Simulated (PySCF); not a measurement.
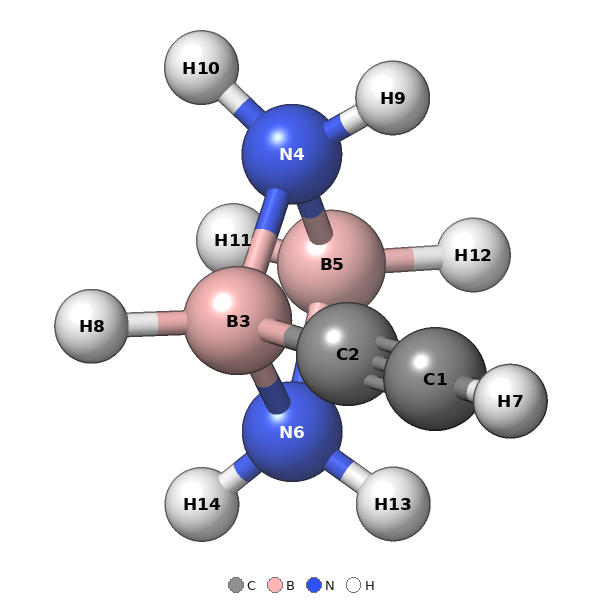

The computed structure is the end point of a GFN2-xTB optimisation. No frequency run is at hand to confirm it as a minimum. Method: delta-SCF UKS SCAN, pcX-2 on the ionised atom, pcseg-1 elsewhere, spin-free X2C (PySCF 2.14.0).

Give the core-electron binding energies (to vacuum) of C1 1s, C2 1s, B3 1s, N4 1s, B5 1s.

```tsv
atom	level	binding energy (eV)
C1	1s	289.7
C2	1s	289.7
B3	1s	195.7
N4	1s	405.9
B5	1s	195.1
```

The geometry is semi-empirical. Around B such bond lengths and angles can be off by a tenth of an ångström or more and by several degrees, and values that hang on the shape move with them.

Timing: the PySCF run behind this (14 atoms in its input) took 75 s of wall time on one thread (processor not recorded).
